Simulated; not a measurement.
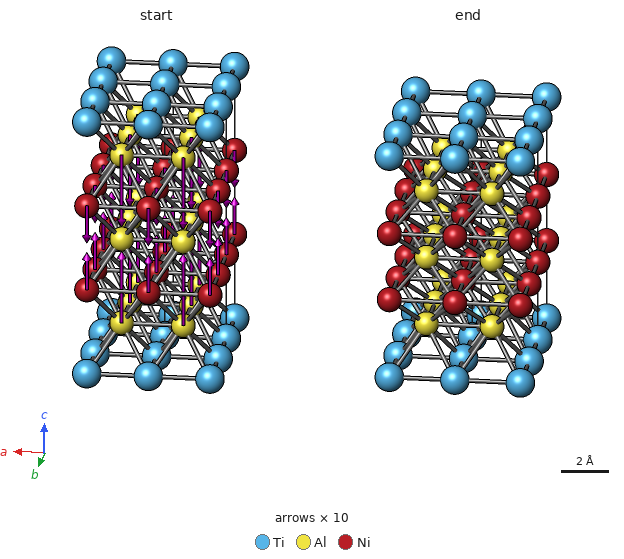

The structure of crystalline TiAl3Ni2 (a generated structure, set up in P4/mmm) (coarse preliminary run) before (left) and after (right) a relaxation, at one scale. The purple arrows give the displacements (the part carried along by the change of the cell is left out), magnified 10 times.

A ball-and-stick model of the cell of the calculation, repeated 2 × 3 × 1 with one cell outlined, seen from a free direction.

Theory: DFT PBE, scalar-relativistic, plane waves, PAW.

The input:
```yaml
crystal:
  lattice:
    - [2.66487471, 0.0, 0.0]
    - [0.0, 2.66487471, 0.0]
    - [0.0, 0.0, 11.43727461]
  atoms:
    - { symbol: Ti, position: [0.0, 0.0, 0.0] }
    - { symbol: Al, position: [0.5, 0.5, 0.83333333] }
    - { symbol: Al, position: [0.5, 0.5, 0.16666667] }
    - { symbol: Al, position: [0.5, 0.5, 0.5] }
    - { symbol: Ni, position: [0.0, 0.0, 0.66666667], spin: 2.0 }
    - { symbol: Ni, position: [0.0, 0.0, 0.33333333], spin: 2.0 }
basis:
  ecutwfc: 420
kpoints:
  mp_grid: { grid: [6, 6, 2] }
hamiltonian:
  xc: pbe
scf:
  occupations: { method: gaussian, width: 0.1 }
  lower_state_search: "off"
output:
  forces: true
  stress: true
  eigenvalues: true
  populations: true
magnetization:
  spin_polarized: true
relax:
  adjacent_minimum: "off"
  f_tol: 0.04
  max_steps: 70
  cell: { stress_tol: 0.4 }
```

Launched with:
```bash
dft run input.yaml --threads 1 --pin off --max-ram 2560MiB --backend cpu --events-out ev --progress --plain --runs-dir out
```

> Describe what moved and what it gained.

Over 4 accepted moves (5 points after the start) the energy falls by 197 meV per atom. Largest force component: 2.1 eV/Å at the start, 0.02 eV/Å at the end. The pressure goes from 2.23 to −0.03 GPa. At 1 point the geometry stayed and the basis and grid were re-selected for the new cell (energy shift of 0.8 meV per atom at most each time). The largest moves relative to the cell, 0.33 Å, are those of Al2 and Al3. Al3 goes along +c. By element the largest moves are Al 0.33 Å, Ni 0.17 Å. Ti stays in place. The drawn cell changes as follows: a = b 2.665 → 2.835 Å (+6.4 %), c 11.437 → 10.050 Å (−12.1 %); the volume changes by −0.5 %. Some distances before and after: Ti1–Ti1 2.665 → 2.835 Å, Ni5–Ni5 2.665 → 2.835 Å, Al2–Al2 2.665 → 2.835 Å, Al2–Ni5 2.680 → 2.515 Å. The space group stays P4/mmm (No. 123). The program noted that the starting moments weren't kept.

Limits of the set-up: the k-point mesh is coarse for a cell with partly filled bands.

The PBE cell relaxation behind this (6 atoms in its input) needed 72 s on one thread of Intel Xeon Platinum 8259CL (Skylake/Cascade Lake), with a peak memory of 0.5 GiB. The host was shared, so the time is rough. The program was a development build.
